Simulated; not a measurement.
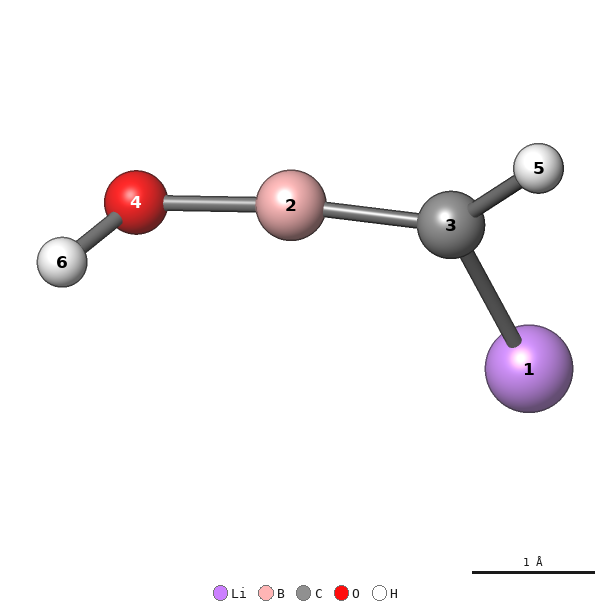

The view is orthographic, and the bar gives the scale. The geometry was computed by an optimisation with PBE0-D4/def2-TZVP. No frequency run is at hand to confirm it as a minimum.

Reconstruct the coordinates (Å) as seen: x to the right, y up, z towards the viewer, origin at the mean of the atomic positions.

```xyz
6
CH2BLiO
Li   1.60  -1.07  -1.04
B   -0.36   0.27   0.03
C    0.96   0.11   0.32
O   -1.63   0.30  -0.42
H    1.68   0.58   0.97
H   -2.24  -0.19   0.14
```

The PBE0-D4/def2-TZVP run behind this (6 atoms in its input) needed 34 s on 2 threads of Arm Neoverse N1. The host was shared, so the time is rough. The program was a development build.
